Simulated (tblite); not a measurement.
Run report: C5H15OPSi2, geometry relaxation

C5H15OPSi2, computed with GFN2-xTB geometry optimisation, gas phase (tblite 0.8.0).

It belongs to a series of runs on one base structure; here: H on C replaced by C2H5.

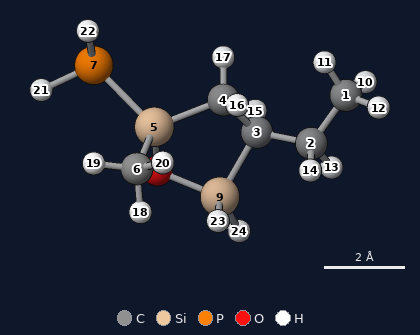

*The structure as given in the input (ball-and-stick view, seen at a tilt; atoms are numbered from 1 in the order of the input).*

Bond lengths as drawn: C–C 1.47 to 1.51 Å, C–H 1.10 to 1.13 Å, C–Si 1.86 to 1.87 Å, H–P 1.46 to 1.47 Å, H–Si 1.46 Å, O–Si 1.73 to 1.74 Å and P–Si 2.20 Å.

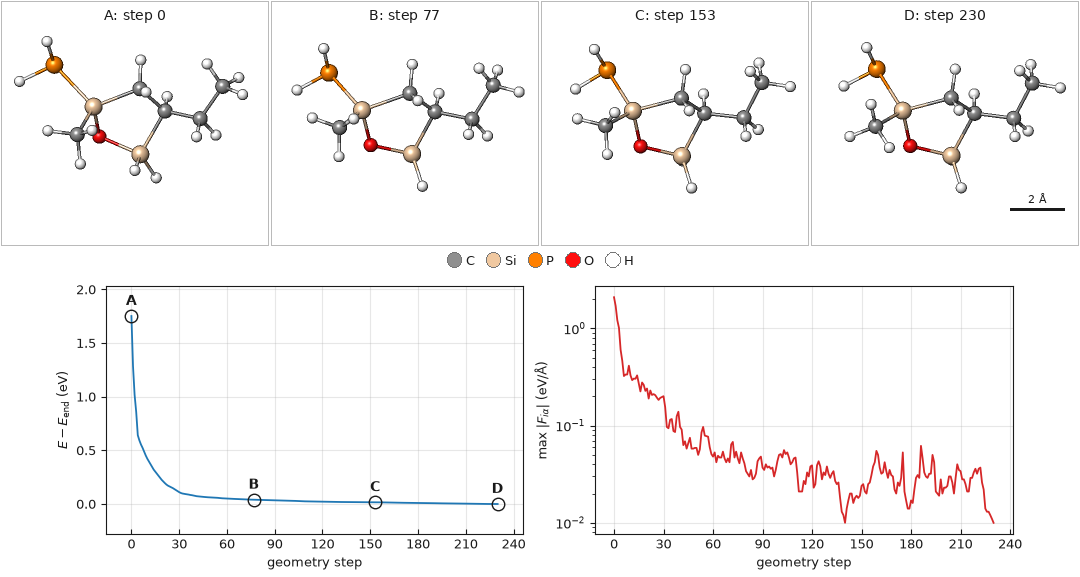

*Frames of the relaxation (ball-and-stick view, seen at a tilt) above the curves, on which the letters mark them (steps are counted from 0).*

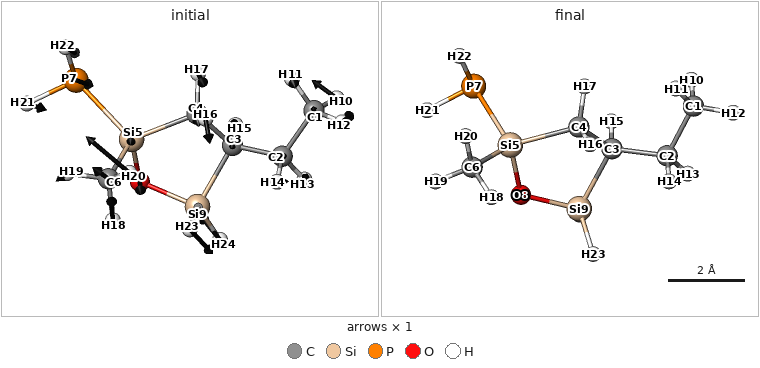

*Before (left) and after (right) the relaxation, at one scale (ball-and-stick view, seen at a tilt). The black arrows give the displacements, at true length.*

Over 230 geometry steps the energy falls by 1.752 eV. The largest force component goes from 2.1 to 0.01 eV/Å. The atom that moves furthest after the best rigid fit is H20 (1.51 Å). Largest moves by element: H 1.51 Å, P 0.75 Å, O 0.70 Å, C 0.63 Å, Si 0.32 Å. Distances before and after: O8–Si9 1.737 → 1.635 Å, P7–H21 1.473 → 1.384 Å, Si5–O8 1.733 → 1.647 Å, P7–H22 1.460 → 1.385 Å. Among the angles that change: Si5–O8–Si9 97.7° → 118.9°, Si5–P7–H22 112.2° → 94.1°, Si5–P7–H21 109.9° → 94.5°. (Atoms are counted from 1 in the order of the input.)

The input and output of the run follow.

Input file:
```
{"job": {"kind": "relax", "xc": "GFN2-xTB", "basis": "xTB"}, "charge": 0, "multiplicity": 1}
C      3.236700     0.509600    -0.013600
C      2.221600    -0.569000     0.286100
C      1.010100    -0.561000    -0.549900
C      0.181900     0.705500    -0.484400
Si    -1.620100     0.203500    -0.546300
C     -2.470400     0.277400     1.107100
P     -2.773000     1.311900    -2.050000
O     -1.528200    -1.487800    -0.914600
Si    -0.165400    -1.872200     0.092200
H      3.925500     0.185800    -0.821300
H      2.785700     1.487900    -0.248300
H      3.877000     0.637600     0.879800
H      2.732900    -1.553800     0.145100
H      1.930100    -0.571000     1.365800
H      1.227800    -0.726600    -1.642000
H      0.327100     1.222400     0.487100
H      0.405300     1.418500    -1.286300
H     -2.530800    -0.764100     1.550900
H     -3.532800     0.556200     0.931800
H     -1.947600     0.902700     1.849100
H     -4.140700     0.770200    -2.134300
H     -2.953000     2.714000    -1.684000
H     -0.534200    -1.549600     1.469600
H      0.322600    -3.228300    -0.115000
```

The first line tells a small driver script what to run in tblite; the rest is the geometry in Å.

Launch command:
```bash
OMP_NUM_THREADS=1 python <driver script> task.json out
```

The program's output:
```
step      E/eV     max force
  0    -773.32194    2.586
  1    -773.78943    1.748
  2    -774.05709    1.299
  3    -774.21540    1.187
  4    -774.43278    0.707
  5    -774.48131    0.499
  6    -774.51963    0.390
  7    -774.55066    0.457
  8    -774.58606    0.563
  9    -774.62211    0.565
 10    -774.65259    0.398
 11    -774.67841    0.354
 12    -774.70469    0.384
 13    -774.73105    0.418
 14    -774.75396    0.390
 15    -774.77308    0.297
 16    -774.79123    0.314
 17    -774.81081    0.320
 18    -774.83105    0.314
 19    -774.84900    0.300
 20    -774.86479    0.318
 21    -774.87959    0.241
 22    -774.89329    0.274
 23    -774.90373    0.209
 24    -774.91096    0.212
 25    -774.91793    0.206
 26    -774.92615    0.203
 27    -774.93569    0.227
 28    -774.94566    0.201
 29    -774.95516    0.242
 30    -774.96391    0.258
 31    -774.97135    0.170
 32    -774.97644    0.117
 33    -774.97954    0.106
 34    -774.98188    0.142
 35    -774.98414    0.141
 36    -774.98665    0.107
 37    -774.99007    0.103
 38    -774.99223    0.143
 39    -774.99571    0.160
 40    -774.99890    0.114
 41    -775.00170    0.093
 42    -775.00344    0.077
 43    -775.00465    0.080
 44    -775.00582    0.069
 45    -775.00732    0.070
 46    -775.00907    0.097
 47    -775.01060    0.078
 48    -775.01157    0.065
 49    -775.01226    0.063
 50    -775.01301    0.063
 51    -775.01385    0.067
 52    -775.01471    0.065
 53    -775.01556    0.090
 54    -775.01660    0.102
 55    -775.01822    0.092
 56    -775.01981    0.094
 57    -775.02106    0.078
 58    -775.02195    0.066
 59    -775.02273    0.064
 60    -775.02365    0.076
 61    -775.02464    0.070
 62    -775.02542    0.052
 63    -775.02598    0.056
 64    -775.02652    0.052
 65    -775.02717    0.065
 66    -775.02790    0.058
 67    -775.02863    0.052
 68    -775.02930    0.056
 69    -775.02988    0.050
 70    -775.03045    0.058
 71    -775.03105    0.073
 72    -775.03173    0.074
 73    -775.03241    0.055
 74    -775.03302    0.054
 75    -775.03357    0.047
 76    -775.03414    0.049
 77    -775.03479    0.070
 78    -775.03533    0.056
 79    -775.03578    0.052
 80    -775.03607    0.042
 81    -775.03637    0.036
 82    -775.03661    0.041
 83    -775.03699    0.046
 84    -775.03729    0.037
 85    -775.03757    0.034
 86    -775.03787    0.045
 87    -775.03830    0.057
 88    -775.03882    0.052
 89    -775.03936    0.056
 90    -775.03983    0.045
 91    -775.04025    0.043
 92    -775.04067    0.053
 93    -775.04112    0.048
 94    -775.04160    0.047
 95    -775.04204    0.042
 96    -775.04239    0.043
 97    -775.04267    0.038
 98    -775.04295    0.038
 99    -775.04329    0.045
100    -775.04375    0.056
101    -775.04425    0.054
102    -775.04481    0.054
103    -775.04551    0.061
104    -775.04633    0.064
105    -775.04715    0.070
106    -775.04781    0.064
107    -775.04839    0.048
108    -775.04896    0.046
109    -775.04946    0.047
110    -775.04984    0.059
111    -775.05022    0.041
112    -775.05057    0.023
113    -775.05076    0.022
114    -775.05099    0.022
115    -775.05119    0.028
116    -775.05145    0.030
117    -775.05174    0.034
118    -775.05202    0.031
119    -775.05227    0.039
120    -775.05246    0.040
121    -775.05260    0.023
122    -775.05272    0.028
123    -775.05287    0.040
124    -775.05308    0.044
125    -775.05336    0.039
126    -775.05370    0.037
127    -775.05408    0.042
128    -775.05444    0.036
129    -775.05478    0.046
130    -775.05511    0.035
131    -775.05544    0.033
132    -775.05576    0.036
133    -775.05598    0.038
134    -775.05620    0.028
135    -775.05640    0.028
136    -775.05658    0.027
137    -775.05671    0.021
138    -775.05678    0.018
139    -775.05682    0.014
140    -775.05687    0.013
141    -775.05692    0.016
142    -775.05699    0.023
143    -775.05707    0.027
144    -775.05714    0.028
145    -775.05723    0.023
146    -775.05732    0.021
147    -775.05743    0.022
148    -775.05754    0.021
149    -775.05765    0.025
150    -775.05775    0.032
151    -775.05788    0.031
152    -775.05803    0.030
153    -775.05822    0.026
154    -775.05840    0.029
155    -775.05859    0.029
156    -775.05879    0.032
157    -775.05908    0.038
158    -775.05943    0.044
159    -775.05982    0.059
160    -775.06017    0.054
161    -775.06058    0.039
162    -775.06082    0.035
163    -775.06111    0.043
164    -775.06147    0.045
165    -775.06176    0.039
166    -775.06196    0.037
167    -775.06220    0.036
168    -775.06243    0.037
169    -775.06272    0.036
170    -775.06286    0.027
171    -775.06304    0.029
172    -775.06319    0.029
173    -775.06339    0.030
174    -775.06358    0.036
175    -775.06369    0.056
176    -775.06387    0.025
177    -775.06396    0.018
178    -775.06407    0.017
179    -775.06414    0.017
180    -775.06427    0.018
181    -775.06436    0.018
182    -775.06449    0.026
183    -775.06466    0.034
184    -775.06494    0.038
185    -775.06527    0.036
186    -775.06553    0.076
187    -775.06576    0.057
188    -775.06611    0.042
189    -775.06652    0.035
190    -775.06688    0.040
191    -775.06734    0.049
192    -775.06774    0.054
193    -775.06796    0.057
194    -775.06809    0.049
195    -775.06826    0.022
196    -775.06838    0.020
197    -775.06853    0.022
198    -775.06868    0.034
199    -775.06883    0.025
200    -775.06898    0.025
201    -775.06911    0.024
202    -775.06925    0.024
203    -775.06941    0.031
204    -775.06958    0.031
205    -775.06973    0.027
206    -775.06991    0.025
207    -775.07013    0.031
208    -775.07039    0.049
209    -775.07068    0.046
210    -775.07097    0.044
211    -775.07126    0.031
212    -775.07144    0.032
213    -775.07168    0.033
214    -775.07184    0.031
215    -775.07203    0.027
216    -775.07222    0.033
217    -775.07245    0.035
218    -775.07271    0.044
219    -775.07304    0.036
220    -775.07333    0.032
221    -775.07355    0.037
222    -775.07375    0.039
223    -775.07394    0.027
224    -775.07410    0.022
225    -775.07420    0.015
226    -775.07426    0.016
227    -775.07430    0.015
228    -775.07435    0.014
229    -775.07439    0.011
230    -775.07441    0.010
```

Trajectory as extended XYZ (Å, eV, eV/Å), 4 of the 231 frames kept, from step=0 to step=230:
```
24
Properties=species:S:1:pos:R:3:forces:R:3 step=0 energy=-773.32194
C     3.2367    0.5096   -0.0136    1.1110   0.4180   0.2730
C     2.2216   -0.5690    0.2861    1.3430  -0.9460   1.0190
C     1.0101   -0.5610   -0.5499   -0.8670  -0.1900  -1.4070
C     0.1819    0.7055   -0.4844    0.1550   1.1620   0.3570
Si   -1.6201    0.2035   -0.5463   -0.9490  -1.3440  -0.7380
C    -2.4704    0.2774    1.1071   -1.0100  -1.1240   1.4760
P    -2.7730    1.3119   -2.0500   -0.8840   0.5670  -2.0970
O    -1.5282   -1.4878   -0.9146    1.4790   1.2720   1.6970
Si   -0.1654   -1.8722    0.0922   -1.3560  -0.7520  -1.3320
H     3.9255    0.1858   -0.8213   -0.6190   0.4040   0.2520
H     2.7857    1.4879   -0.2483    0.1880  -0.5680   0.0180
H     3.8770    0.6376    0.8798   -0.2210   0.1190  -0.4130
H     2.7329   -1.5538    0.1451   -0.2720   0.5090   0.1280
H     1.9301   -0.5710    1.3658    0.1890   0.3360  -0.6590
H     1.2278   -0.7266   -1.6420    0.1250  -0.0220   0.9080
H     0.3271    1.2224    0.4871    0.2060  -0.1480  -0.5150
H     0.4053    1.4185   -1.2863    0.2150  -0.0360   0.2310
H    -2.5308   -0.7641    1.5509    0.0420   1.1780  -0.3940
H    -3.5328    0.5562    0.9318    0.8340   0.2410   0.5350
H    -1.9476    0.9027    1.8491   -0.6800  -0.0940  -0.3750
H    -4.1407    0.7702   -2.1343    1.2720   0.7940   0.7260
H    -2.9530    2.7140   -1.6840   -0.1730  -1.5150   0.3590
H    -0.5342   -1.5496    1.4696    0.1840  -0.3070   0.0170
H     0.3226   -3.2283   -0.1150   -0.3140   0.0470  -0.0690
24
Properties=species:S:1:pos:R:3:forces:R:3 step=77 energy=-775.03479
C     3.2629    0.5493   -0.0408   -0.0060   0.0030   0.0190
C     2.2838   -0.5493    0.3583    0.0060   0.0100  -0.0090
C     1.0029   -0.5496   -0.4813    0.0290  -0.0410   0.0340
C     0.1373    0.6965   -0.2152    0.0200  -0.0210  -0.0070
Si   -1.7105    0.2025   -0.3394   -0.0130   0.0200   0.0090
C    -2.7214    0.7290    1.1947    0.0130   0.0110  -0.0110
P    -2.6285    0.6803   -2.3349    0.0390  -0.0480  -0.0320
O    -1.5634   -1.4355   -0.2856   -0.0100   0.0040  -0.0010
Si   -0.0768   -2.1034   -0.1990    0.0180  -0.0110   0.0270
H     3.5628    0.4304   -1.0803    0.0080   0.0100   0.0190
H     2.8136    1.5320    0.0776   -0.0140   0.0090  -0.0100
H     4.1514    0.5056    0.5854    0.0330   0.0070  -0.0270
H     2.7810   -1.5181    0.2560   -0.0250   0.0190  -0.0190
H     2.0178   -0.4299    1.4123    0.0200  -0.0260  -0.0180
H     1.3011   -0.5329   -1.5365   -0.0140  -0.0020   0.0270
H     0.3374    1.0578    0.7949   -0.0080  -0.0080   0.0230
H     0.4135    1.5054   -0.8904   -0.0280   0.0260  -0.0280
H    -2.9281   -0.1273    1.8278   -0.0120  -0.0190  -0.0040
H    -3.6695    1.1660    0.9008   -0.0250   0.0070   0.0030
H    -2.1926    1.4656    1.7908    0.0030   0.0200  -0.0060
H    -3.9262    0.4504   -1.9148   -0.0090  -0.0050   0.0100
H    -2.7241    2.0349   -2.0781   -0.0060   0.0530   0.0260
H     0.0677   -2.6573    1.1452   -0.0230   0.0020  -0.0160
H    -0.0037   -3.0824   -1.2728    0.0040  -0.0190  -0.0090
24
Properties=species:S:1:pos:R:3:forces:R:3 step=153 energy=-775.05822
C     3.2369    0.5849   -0.1579    0.0110   0.0120  -0.0140
C     2.3682   -0.6127    0.2114    0.0100   0.0040   0.0070
C     0.9717   -0.5593   -0.4069    0.0060   0.0020   0.0000
C     0.1564    0.6601    0.0532    0.0000   0.0000  -0.0020
Si   -1.6841    0.2375   -0.2513   -0.0060   0.0030   0.0160
C    -2.8607    0.8108    1.1358    0.0010   0.0000   0.0050
P    -2.3014    0.7376   -2.3547    0.0130   0.0170  -0.0150
O    -1.5826   -1.4054   -0.1860   -0.0180  -0.0130   0.0080
Si   -0.1073   -2.1050   -0.0869   -0.0080   0.0030   0.0130
H     3.2892    0.6964   -1.2388    0.0060   0.0010  -0.0150
H     2.8334    1.5022    0.2630   -0.0060   0.0030  -0.0040
H     4.2477    0.4534    0.2218    0.0110   0.0000   0.0090
H     2.8610   -1.5277   -0.1269    0.0060  -0.0050   0.0050
H     2.2830   -0.6706    1.2989   -0.0090  -0.0140   0.0150
H     1.0951   -0.4724   -1.4937    0.0040  -0.0050  -0.0060
H     0.3228    0.8207    1.1206   -0.0110  -0.0080  -0.0060
H     0.4831    1.5647   -0.4603    0.0040  -0.0110   0.0040
H    -2.9823    0.0370    1.8866    0.0020   0.0040  -0.0010
H    -3.8417    1.0475    0.7363    0.0080  -0.0100   0.0040
H    -2.4818    1.7026    1.6246   -0.0100   0.0010  -0.0090
H    -3.5831    0.2381   -2.2000   -0.0120   0.0180  -0.0030
H    -2.6962    2.0294   -2.0446   -0.0090  -0.0200   0.0030
H     0.0119   -2.6389    1.2676    0.0080   0.0110  -0.0080
H    -0.0509   -3.1111   -1.1373    0.0000   0.0090  -0.0060
24
Properties=species:S:1:pos:R:3:forces:R:3 step=230 energy=-775.07441
C     3.2458    0.5562   -0.1408    0.0020   0.0030   0.0010
C     2.3561   -0.6249    0.2346    0.0000   0.0030  -0.0020
C     0.9724   -0.5655   -0.4135    0.0030  -0.0010  -0.0040
C     0.1536    0.6561    0.0371    0.0050  -0.0020   0.0000
Si   -1.6894    0.2390   -0.2635    0.0010   0.0000   0.0000
C    -2.8576    0.7761    1.1415   -0.0070  -0.0060   0.0000
P    -2.3117    0.8081   -2.3491   -0.0080  -0.0030   0.0010
O    -1.5930   -1.4047   -0.2250   -0.0030   0.0000   0.0030
Si   -0.1199   -2.1077   -0.1225    0.0010   0.0010  -0.0060
H     3.3534    0.6209   -1.2217    0.0020   0.0000   0.0030
H     2.8220    1.4907    0.2186    0.0030  -0.0030   0.0000
H     4.2356    0.4416    0.2964    0.0000   0.0000  -0.0020
H     2.8474   -1.5507   -0.0762   -0.0060  -0.0020   0.0040
H     2.2460   -0.6635    1.3213    0.0010   0.0010  -0.0050
H     1.1199   -0.4754   -1.4970    0.0000   0.0010  -0.0010
H     0.3189    0.8228    1.1034   -0.0040   0.0010   0.0040
H     0.4819    1.5572   -0.4808    0.0010   0.0020   0.0020
H    -2.5199    0.4068    2.1045   -0.0020   0.0080  -0.0050
H    -3.8587    0.3921    0.9707    0.0100   0.0020   0.0010
H    -2.9212    1.8579    1.1937   -0.0010  -0.0030   0.0010
H    -3.6291    0.4177   -2.1802    0.0010   0.0000  -0.0010
H    -2.5980    2.1203   -2.0114    0.0010   0.0010   0.0030
H    -0.0034   -2.6569    1.2251   -0.0040  -0.0010   0.0040
H    -0.0629   -3.0946   -1.1906    0.0040  -0.0020   0.0000
```

Key numbers:

| quantity | value |
| --- | --- |
| outcome | converged |
| total energy | −775.0744 eV |
| hardware | 1 CPU thread, shared host |
| wall time | 3.2 s |
| peak memory | 0.18 GiB |

Hardware: one thread of Arm Neoverse V1. The machine was shared with other jobs.
